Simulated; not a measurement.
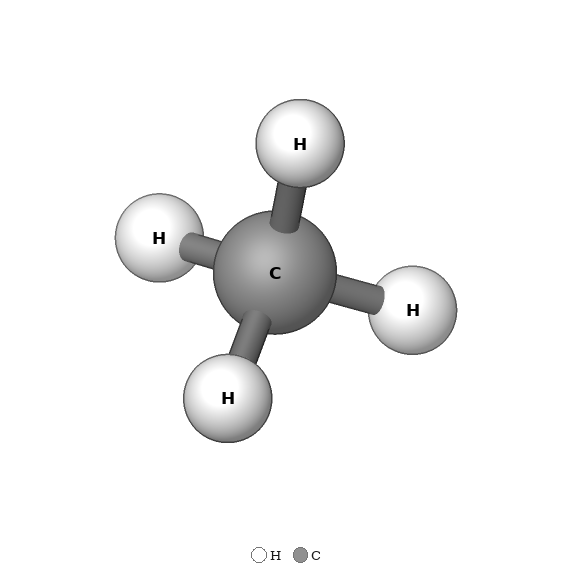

A ball-and-stick model of a molecule. Every bond is drawn as one stick, whatever its order.

The geometry was computed by an optimisation with PBE0-D4/def2-TZVP.

What does the picture show?

The molecule is CH₄. The point group is Td. Coordination: 1 C tetrahedral.

The parts below concern this one geometry. Atoms keep their numbers from picture to picture.

**Thermal motion**

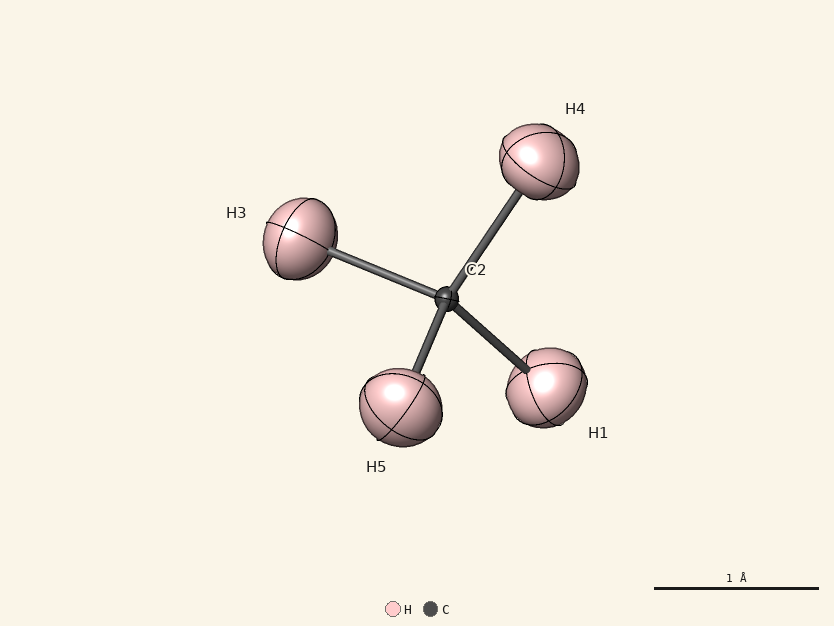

Displacement ellipsoids at the 50 % level, enlarged 2 times, from the internal vibrations of the free molecule (harmonic, no overall translation or rotation; no half-axis is drawn under 0.075 Å). Vibrations computed with RKS PBE0-D4/def2-TZVP. Temperature: 600 K.

> Which atom has the largest mean-square displacement?

H1, H3, H4, H5, with U_eq = 0.0064 Å².

List U_eq and the three principal root-mean-square amplitudes for each kind of atom.

```json
{"atom": "H1, H3, H4, H5", "U_eq (Å²)": "0.0064", "rms amplitudes (Å)": "0.071, 0.084, 0.084"}
{"atom": "C2", "U_eq (Å²)": "0.00022", "rms amplitudes (Å)": "0.015, 0.015, 0.015"}
```

**Electronic properties**

Method: RKS PBE0-D4/def2-TZVPP.

Computed properties:

- HOMO energy (Kohn–Sham orbital): −10.98 eV
- LUMO energy (Kohn–Sham orbital): 1.70 eV
- HOMO–LUMO gap: 12.68 eV

**Vibrations**

Harmonic vibrations computed with RKS PBE0-D4/def2-TZVP at a stationary point of the same level.

> How many vibrational modes are there, and where do they lie?

9 modes: 1326, 1326, 1326, 1551, 1551, 3047, 3168, 3168, 3168 cm⁻¹.

**Charges**

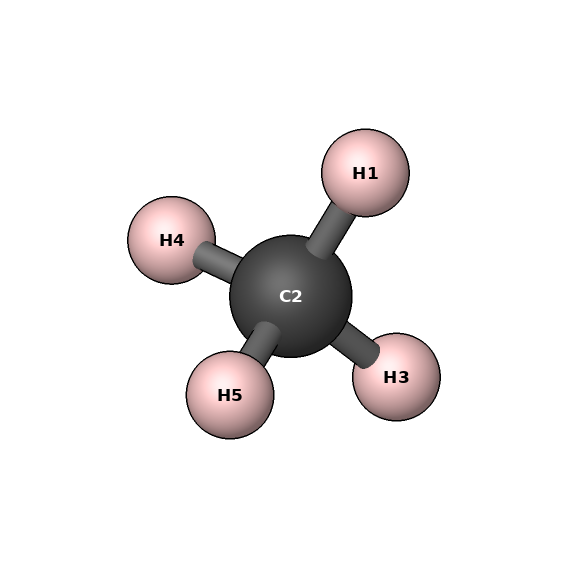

The questions are on Mulliken charges. Method: RKS PBE0-D4/def2-TZVP.

List the Mulliken charges.

| atom | value (e) |
| --- | --- |
| H1 | 0.13 |
| C2 | −0.53 |
| H3 | 0.13 |
| H4 | 0.13 |
| H5 | 0.13 |

Mulliken values depend strongly on the basis set and can even reverse the polarity of a bond.

Wall time of the runs with 5 atoms in the input: PBE0-D4/def2-TZVPP, 0.4 s; PBE0-D4/def2-TZVP relaxation, 1.4 s; PBE0-D4/def2-TZVP vibrational analysis, 8 s. They ran on 2 threads of Intel Xeon Platinum 8259CL. Launch command: `dft run in.yaml --threads 2 --pin off --events-out ev --progress --plain --max-ram 4352MiB`. Each time covers all that its run computed. The hosts were shared, and the program was a development build.
